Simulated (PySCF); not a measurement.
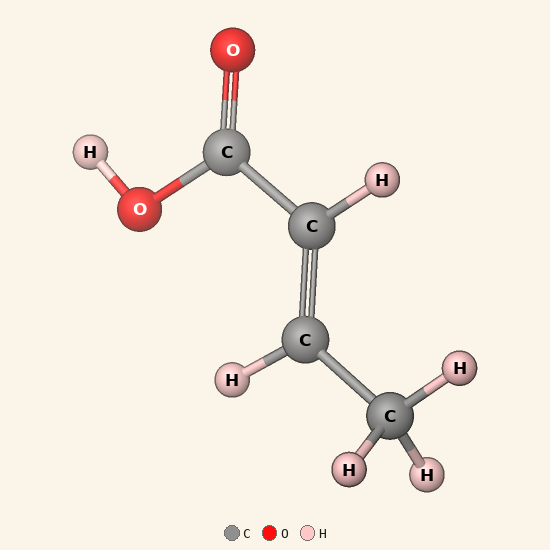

Orthographic view. Atoms fade into the background with distance from the viewer. Computed geometry: PBE0-D3(BJ)/def2-SVP optimisation. No frequency run is at hand to confirm it as a minimum.

> Give the standard InChI.

InChI=1S/C4H6O2/c1-2-3-4(5)6/h2-3H,1H3,(H,5,6)/b3-2+

The PBE0-D3(BJ)/def2-SVP geometry optimisation behind this (12 atoms in its input) took 38 s of wall time on one thread (processor not recorded).
